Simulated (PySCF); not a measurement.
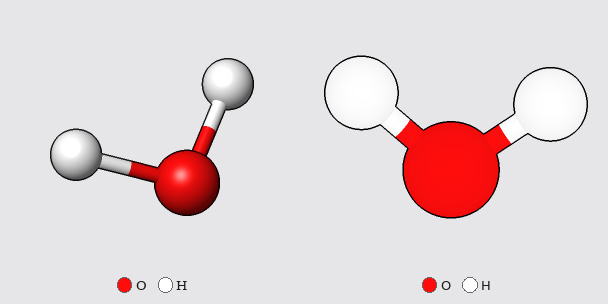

The same structure drawn twice, from different directions.

The geometry was computed by an optimisation with PBE0-D4/def2-TZVP. No frequency run is at hand to confirm it as a minimum.

### Count the atoms of each element.

H₂O, 3 atoms: 2 hydrogen and 1 oxygen.

### Count the bonded pairs by element.

2 O–H. Sticks follow a distance rule.

### Give the symmetry (Schoenflies symbol).

C2v.

Time and hardware: the PBE0-D4/def2-TZVP relaxation behind this (3 atoms in its input) took 2.8 s on 4 threads of Arm Neoverse V2. The host was shared, so the time is rough.
